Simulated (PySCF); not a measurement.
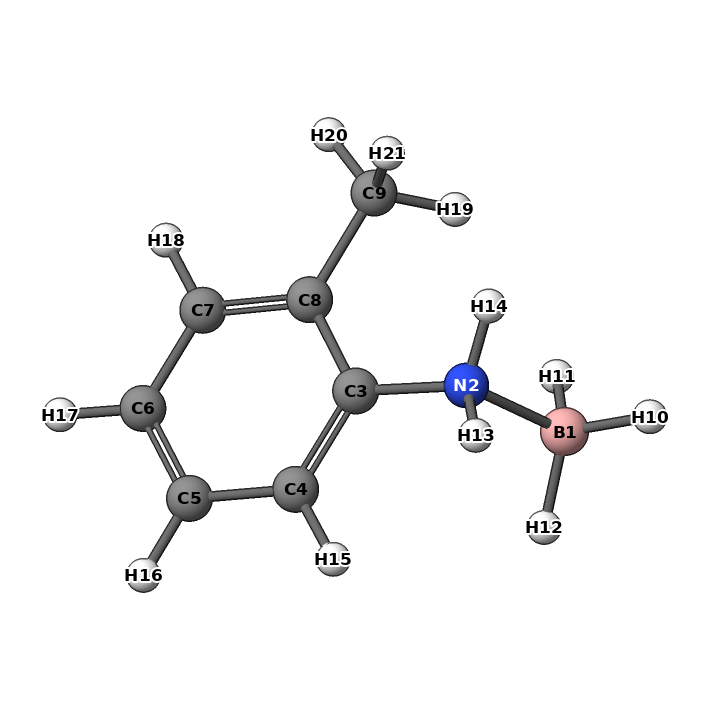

The questions are on isotropic NMR shieldings of the C atoms. The geometry was computed by an optimisation with GFN2-xTB. No frequency run is at hand to confirm it as a minimum. Level of theory: GIAO PBE0/pcSseg-1 NMR shielding, non-relativistic, gas phase (PySCF 2.14.0).

Give the isotropic NMR shieldings of the C atoms atom by atom.

```tsv
atom	σ (ppm)
C3	41.7
C4	60.9
C5	53.9
C6	54.6
C7	50.4
C8	53.8
C9	168.1
```

The geometry is semi-empirical. Around B such bond lengths and angles can be off by a tenth of an ångström or more and by several degrees, and values that hang on the shape move with them.

Time and hardware: the PBE0/pcSseg-1 NMR shielding run behind this (21 atoms in its input) took 65 s of wall time on one thread of Arm Neoverse N1, with a peak memory of 1 GiB. The host was shared, so the time is rough.
